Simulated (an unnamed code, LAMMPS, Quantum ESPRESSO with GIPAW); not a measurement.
# Reading the 29Si spectrum of a model phosphosilicate glass

The model is a phosphosilicate glass of 33 atoms, P4Si3Ca2Na4O20, relaxed by DFT. Its 29Si parameters were calculated by GIPAW (PBE, shifts against TMS).

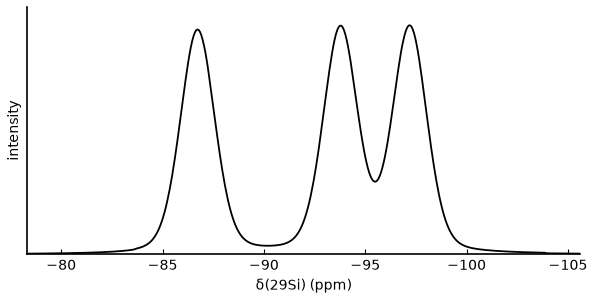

Simulated spectrum: 29Si MAS at 30 kHz, 9.4 T (79.6 MHz), lines broadened by 2 ppm; rigid lattice, with dipolar and J couplings left out. Well-separated maxima, weaker and overlapping ones left out (ppm: height): -86.7: 0.98, -93.8: 1.00, -97.2: 1.00.

```
line  δ_iso (ppm)  span on the shift scale (ppm)
   1        -86.7                          150.6
   2        -93.8                          143.1
   3        -97.2                           95.9
```

**Question.** What surrounds the Si atoms behind each line?

In the model: Q2: line 1; Q3: lines 2, 3. The classes stand apart in shift.

```
atom  surroundings         further  mean bond (Å)  bridge angle (°)  δ_iso (ppm)
 Si7            Q2  next 1 P, 1 Si          1.663               128        -86.7
 Si5            Q3  next 2 P, 1 Si          1.655               133        -93.8
 Si6            Q3  next 1 P, 2 Si          1.650               142        -97.2
```

The mean 29Si shift falls with the number of bridging anions, by 9 ppm per bridge from Q2 to Q3, the order on which Qn assignments rest, though with so few atoms angles weigh in as well. The shares of structural units belong to this one small cell, cooled at 20 K/ps, and are not those of a real glass. The k mesh (2×2×2, shifted) is coarse and was not converged for this cell. The reference line of 29Si has a scatter of 1.4 ppm.

Wall times in the study that this comes from, which may hold more runs than are used here (PBE, Na4Ca2Si3P4O20, 33 atoms, k-mesh 2×2×2, cutoff 70 Ry), all on 4 MPI ranks of Intel Xeon 6975P-C (Granite Rapids), shared host:

| program | run | wall time |
| --- | --- | --- |
| Quantum ESPRESSO's pw.x | SCF | 6.5 min |
| Quantum ESPRESSO's gipaw.x | NMR shieldings | 58 min |

Each time is that of one step. Some steps read the files of earlier runs, which need not all be listed here.

[Logs are printed without paths, hosts, clocks, repeated set-up lines and the standing remarks that a program may print on its own settings, such as how far it seeks lower states.]

[Hosts, paths, dates, database ids (printed as entryN), source tags and the programs' standing remarks are cut or masked in the printed files.]

[Where a shifted k mesh is named, it is that of the shielding runs; field gradients and relaxations by the unnamed code can have run on the unshifted mesh.]

[This study's Quantum ESPRESSO runs used a patched development version (8.0dev).]
